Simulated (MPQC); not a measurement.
# singlet C2H2N+: a chain of runs

Aim: the energy (singlet C2H2N+, UPBE/STO-3G), then a single-point energy (doublet C2H2N, UPBE/cc-pVDZ), then a single-point energy (singlet C2H2N+, UPBE/cc-pVDZ), then a single-point energy (doublet C2H2N, UPBE/cc-pVTZ), then a single-point energy (singlet C2H2N+, UPBE/cc-pVTZ) of C2H2N. 

The calculation is run with MPQC 2.3.1.

### 1 The molecule

C2H2N+: 5 atoms, total charge +1, spin state singlet. SMILES of the parent species: `[CH2]C#N`. The shape is that of a PBE0-D4/def2-TZVP optimisation. That shape belongs to the parent species and isn't relaxed for this state.

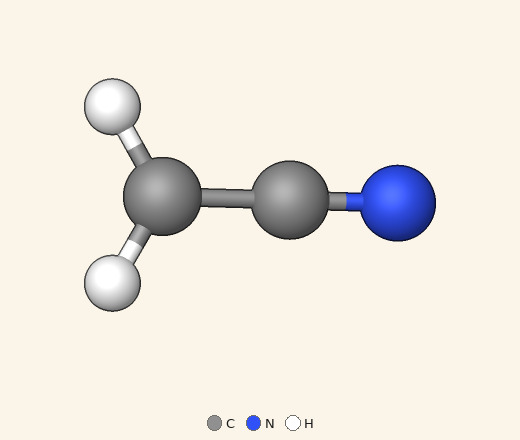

Viewed from a chosen angle; carbon grey, nitrogen blue, hydrogen white.

### 2 A single-point energy at UPBE/STO-3G (run 1)

job.in reads:

```
molecule<Molecule>: (
  symmetry = c1
  unit = angstrom
  { atoms geometry } = {
    C  [ -0.303900 0.342000 -0.317400 ]
    C  [ 0.458100 -0.524000 0.433100 ]
    N  [ 1.103000 -1.256900 1.068300 ]
    H  [ -1.157100 -0.027100 -0.869600 ]
    H  [ -0.050200 1.392300 -0.355600 ]
  }
)
basis<GaussianBasisSet>: (
  name = "STO-3G"
  molecule = $:molecule
  basisdir = "."
  puream = yes
)
mpqc: (
  checkpoint = no
  savestate = no
  restart = no
  do_energy = yes
  do_gradient = no
  optimize = no
  mole<UKS>: (
    molecule = $:molecule
    basis = $:basis
    total_charge = 1
    multiplicity = 1
    memory = 1000000000
    print_evals = yes
    print_npa = yes
    maxiter = 70
    value_accuracy = 1e-08
    functional<StdDenFunctional>: ( name = "PBE" )
    integrator<RadialAngularIntegrator>: ( grid = fine )
    guess_wavefunction<UHF>: (
      molecule = $:molecule
      total_charge = 1
      multiplicity = 1
      memory = 1000000000
      value_accuracy = 1e-3
      basis<GaussianBasisSet>: (
        name = "MINI (Huzinaga)"
        molecule = $:molecule
      )
    )
  )
)
```

The basis set STO-3G is read from a file made from the Basis Set Exchange's data (not shown).

Run with:

```sh
$ mpqc job.in > job.out
```

Output:

```text
MPQC: Massively Parallel Quantum Chemistry
[...]
      USCF::init: total charge = 1
[...]
      iter     1 energy = -129.5935848458 delta = 3.95614e-01
[...]
  Integrated electron density error = 0.000093954013
  iter     1 energy = -129.8235190819 delta = 4.15194e-01
  Integrated electron density error = 0.000083129276
  iter     2 energy = -129.8990447720 delta = 5.01493e-02
[...]
  Integrated electron density error = 0.000000278954
  iter    29 energy = -129.9023444536 delta = 3.46915e-08
  Integrated electron density error = 0.000000278955
  iter    30 energy = -129.9023444532 delta = 5.23733e-08
  Integrated electron density error = 0.000000278954
  iter    31 energy = -129.9023444502 delta = 2.30383e-08
  Integrated electron density error = 0.000000278955
  iter    32 energy = -129.9023444502 delta = 2.19330e-08
[...]
  <S^2>      = -0.000000
  total scf energy = -129.9023444502
Value of the MolecularEnergy: -129.9023444502
[...]
        symmetry = c1
[...]
        nbasis = 17
[...]
      nalpha = 10
      nbeta = 10
[...]
```

Wall time 4.5 s (1 thread of Arm Neoverse V2, shared host).

### 3 Doublet neutral C2H2N: the energy at UPBE/cc-pVDZ (run 2)

Edit job.in of step 2 so:

```diff
@@ -12,3 +12,3 @@
 basis<GaussianBasisSet>: (
-  name = "STO-3G"
+  name = "cc-pVDZ"
   molecule = $:molecule
@@ -27,4 +27,4 @@
     basis = $:basis
-    total_charge = 1
-    multiplicity = 1
+    total_charge = 0
+    multiplicity = 2
     memory = 1000000000
@@ -38,4 +38,4 @@
       molecule = $:molecule
-      total_charge = 1
-      multiplicity = 1
+      total_charge = 0
+      multiplicity = 2
       memory = 1000000000
```

The basis set cc-pVDZ is read from a file made from the Basis Set Exchange's data (not shown).

Run with:

```sh
$ mpqc job.in > job.out
```

Output:

```text
MPQC: Massively Parallel Quantum Chemistry
[...]
      USCF::init: total charge = 0
[...]
      iter     1 energy = -130.0052556583 delta = 4.07054e-01
[...]
  Integrated electron density error = -0.000037728799
  iter     1 energy = -131.5788805930 delta = 1.36703e-01
  Integrated electron density error = 0.000078175299
  iter     2 energy = -131.9022885692 delta = 7.04584e-02
[...]
  Integrated electron density error = -0.000000314773
  iter    25 energy = -131.9348158700 delta = 3.75820e-08
  Integrated electron density error = -0.000000314772
  iter    26 energy = -131.9348158700 delta = 6.65944e-08
  Integrated electron density error = -0.000000314772
  iter    27 energy = -131.9348158700 delta = 1.70953e-08
  Integrated electron density error = -0.000000314772
  iter    28 energy = -131.9348158700 delta = 1.13778e-08
[...]
  <S^2>      = 0.758678
  total scf energy = -131.9348158700
Value of the MolecularEnergy: -131.9348158700
[...]
        symmetry = c1
[...]
        nbasis = 52
[...]
      nalpha = 11
      nbeta = 10
[...]
```

Wall time 22 s (1 thread of Arm Neoverse V2, shared host); peak memory 0.18 GiB.

Runs 3 to 4 aren't shown in full; the table further down has their settings and results.

### 4 A single-point energy at UPBE/cc-pVTZ (run 5)

Edit job.in of step 3 so:

```diff
@@ -12,3 +12,3 @@
 basis<GaussianBasisSet>: (
-  name = "cc-pVDZ"
+  name = "cc-pVTZ"
   molecule = $:molecule
@@ -27,4 +27,4 @@
     basis = $:basis
-    total_charge = 0
-    multiplicity = 2
+    total_charge = 1
+    multiplicity = 1
     memory = 1000000000
@@ -38,4 +38,4 @@
       molecule = $:molecule
-      total_charge = 0
-      multiplicity = 2
+      total_charge = 1
+      multiplicity = 1
       memory = 1000000000
```

The basis set cc-pVTZ is read from a file made from the Basis Set Exchange's data (not shown).

Run with:

```sh
$ mpqc job.in > job.out
```

Output:

```text
MPQC: Massively Parallel Quantum Chemistry
[...]
      USCF::init: total charge = 1
[...]
      iter     1 energy = -129.5935848458 delta = 3.95614e-01
[...]
  Integrated electron density error = -0.000228655171
  iter     1 energy = -131.0708279603 delta = 6.58738e-02
  Integrated electron density error = -0.000253644665
  iter     2 energy = -131.5612349382 delta = 4.68118e-02
[...]
  Integrated electron density error = -0.000000213729
  iter    15 energy = -131.6003025240 delta = 7.98277e-08
  Integrated electron density error = -0.000000213729
  iter    16 energy = -131.6003025240 delta = 6.24998e-08
  Integrated electron density error = -0.000000213729
  iter    17 energy = -131.6003025240 delta = 4.79183e-08
  Integrated electron density error = -0.000000213730
  iter    18 energy = -131.6003025240 delta = 1.71871e-08
[...]
  <S^2>      = -0.000000
  total scf energy = -131.6003025240
Value of the MolecularEnergy: -131.6003025240
[...]
        symmetry = c1
[...]
        nbasis = 118
[...]
      nalpha = 10
      nbeta = 10
[...]
```

Run time: 80 s. Hardware: 1 thread of Arm Neoverse V2, shared host; peak memory 0.52 GiB.

### 5 The series

```csv
run,level,partner,energy (Eh),wall time
1,UPBE/STO-3G,cation,-129.902344,4.5 s
2,UPBE/cc-pVDZ,base,-131.934816,22 s
3,UPBE/cc-pVDZ,cation,-131.563956,14 s
4,UPBE/cc-pVTZ,base,-131.975002,2.1 min
5,UPBE/cc-pVTZ,cation,-131.600303,80 s
```

### 6 Results

| quantity | value |
| --- | --- |
| run 5, UPBE/cc-pVTZ: total energy | -131.60030 Eh |
| vertical ionisation energy (to the singlet cation), UPBE/cc-pVDZ | 10.092 eV |
| vertical ionisation energy (to the singlet cation), UPBE/cc-pVTZ | 10.196 eV |

What this shows: At UPBE/cc-pVDZ: the vertical ionisation energy comes to 10.09 eV (233 kcal/mol). Only the singlet of the ionised species was computed; a triplet could lie lower. At UPBE/cc-pVTZ: the vertical ionisation energy comes to 10.20 eV (235 kcal/mol). In run 1 the basis is minimal, so the values are rough. All runs together took 4.1 min, the longest 2.1 min.
